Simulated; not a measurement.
C2H4ClFTe2: several calculations on one system

### Relaxation

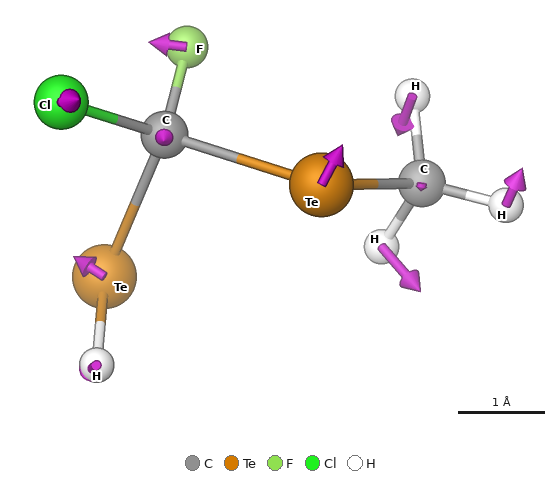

This is a relaxation of C2H4ClFTe2. The starting structure is drawn; purple arrows show the displacements, 3 times their true length. The two geometries are superimposed by the best rigid fit.

The picture is a ball-and-stick view, seen at a tilt.

The run was meant to prepare an end point of a later path (torsion) calculation, from a guessed geometry; whether the relaxed structure still is that end point isn't judged here.

Level of theory: RHF/def2-SVP. Set-up: no spin polarisation; force threshold 0.015 eV/Å; at most 40 steps.

> Describe the change and its energy.

After 11 geometry steps the energy has fallen by 0.391 eV. The largest force component goes from 3 to 0.0088 eV/Å. The largest move after the best rigid fit is that of an H atom, 0.27 Å. Largest moves by element: H 0.27 Å, Te 0.18 Å, Cl 0.16 Å, F 0.15 Å, C 0.08 Å. Near-neighbour distances that change, for instance: H–Te 1.727 → 1.646 Å, C–H 1.033 → 1.089 Å, C–F 1.290 → 1.345 Å, C–Te 2.160 → 2.192 Å. Among the angles between lasting bonds that change: Te–C–Te 108.8° → 117.4°, F–C–Te 111.3° → 103.8°, Te–C–H 111.4° → 106.6°.

### Relaxation

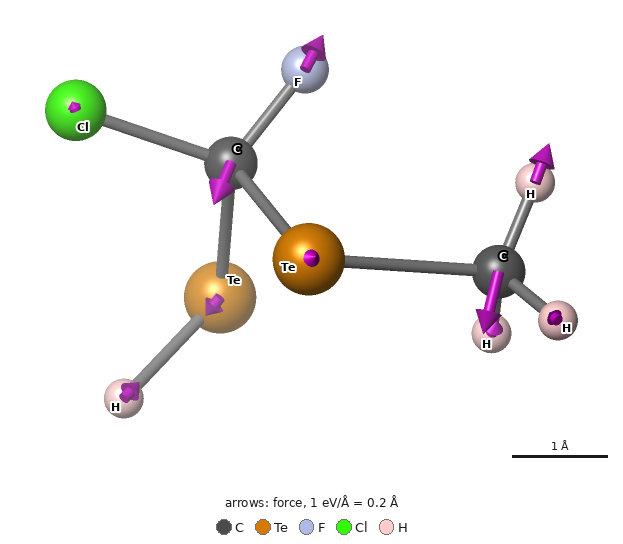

Starting geometry of C₂H₄ClFTe₂ with the computed forces as purple arrows. Style: ball-and-stick. Shown at a tilt.

The run was meant to prepare an end point of a later path (torsion) calculation, from a guessed geometry; whether the relaxed structure still is that end point isn't judged here.

Computed with RHF/def2-SVP.

Input
```yaml
crystal:
  periodic: [false, false, false]
  atoms:
    - { symbol: C, position_ang: [0.5396, -1.798, 0.2083] }
    - { symbol: Te, position_ang: [1.1566, -0.0992, -0.9917] }
    - { symbol: C, position_ang: [1.33167, -1.26303, -2.8166] }
    - { symbol: F, position_ang: [2.03397, -2.31176, -2.54943] }
    - { symbol: Cl, position_ang: [2.1144, -0.2516, -4.04389] }
    - { symbol: Te, position_ang: [-0.64926, -1.79704, -3.49358] }
    - { symbol: H, position_ang: [-0.439, -2.1389, -0.2048] }
    - { symbol: H, position_ang: [0.3833, -1.4111, 1.24] }
    - { symbol: H, position_ang: [1.2587, -2.5402, 0.2077] }
    - { symbol: H, position_ang: [-1.12922, -0.14084, -3.59752] }
basis:
  gaussian: { orbitals: def2-SVP }
hamiltonian:
  xc: hf
relax:
  f_tol: 0.015
  max_steps: 40
```

Run as
```bash
dft run input.yaml --threads 2 --pin off --max-ram 3072MiB --backend cpu --events-out ev --progress --plain --runs-dir out
```

### Is this structure relaxed? If not, where do the atoms go?

It isn't relaxed: the largest force vector, on C1, is 3.43 eV/Å. The final displacements have little in common with the starting forces (cosine between the two patterns 0.23). The atom that moves furthest after the best rigid fit is H7 (0.26 Å). By element the largest moves are H 0.26 Å, Te 0.18 Å, Cl 0.14 Å, F 0.12 Å, C 0.08 Å. Near-neighbour distances that change, for instance: Te6–H10 1.727 → 1.645 Å, C3–F4 1.290 → 1.345 Å, C1–H9 1.033 → 1.086 Å, C3–Te6 2.160 → 2.192 Å. Among the angles between lasting bonds that change: Te2–C3–Te6 108.8° → 117.4°, F4–C3–Te6 111.3° → 103.8°, Te2–C1–H7 106.5° → 110.4°. Over 9 geometry steps the energy falls by 0.367 eV. The largest force component goes from 2.8 to 0.0058 eV/Å.

### Path

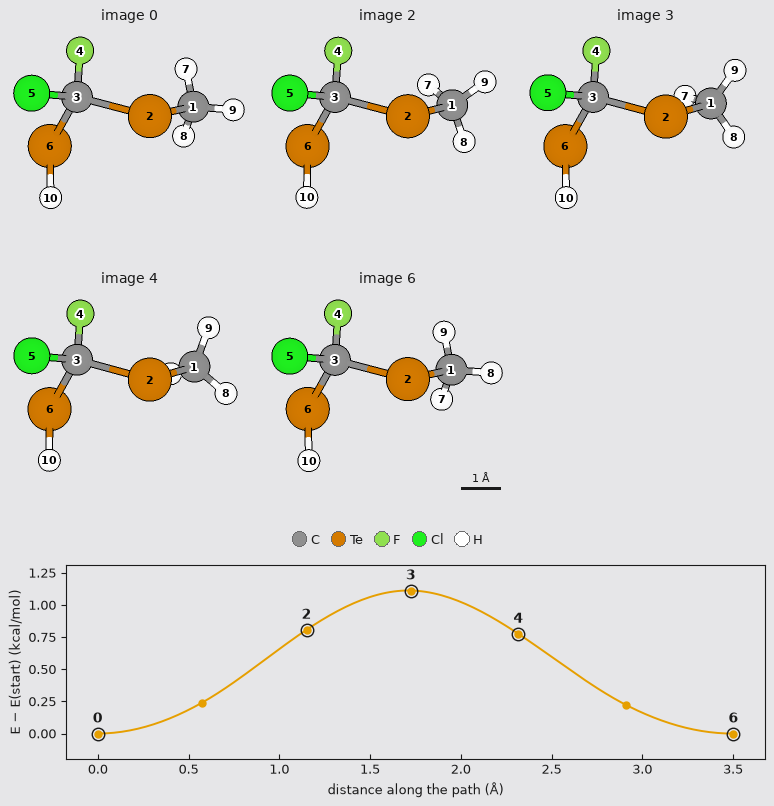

A nudged-elastic-band calculation for C2H4ClFTe2. Images are numbered from 0 (start) to 6 (end). The picture is a ball-and-stick view, seen at a tilt.

These are results of RHF/def2-SVP, not measurements. Run with 5 movable images; climbing image; force threshold 0.05 eV/Å; iteration limit 60; starting path through a guess of the saddle point.

> Describe the mechanism and the energy profile.

The motion is a rotation about the C1–Te2 bond by about 120°. No bond forms or breaks between the ends. Bond angles that change up to the highest image, for instance: Te2–C1–H9 106.6° → 109.1°. The barrier is about 1.11 kcal/mol in both directions, with image 3 at the top; the ends have the same energy. The band is converged. At the top, the vibrational analysis gives one imaginary mode (147i cm⁻¹), as a transition state must have.

Cost: 4 timed runs behind this took 44 s to 3.1 min of wall time each, on 2 threads of Arm Neoverse V1. The hosts were shared, so the times are rough. The program was a development build.
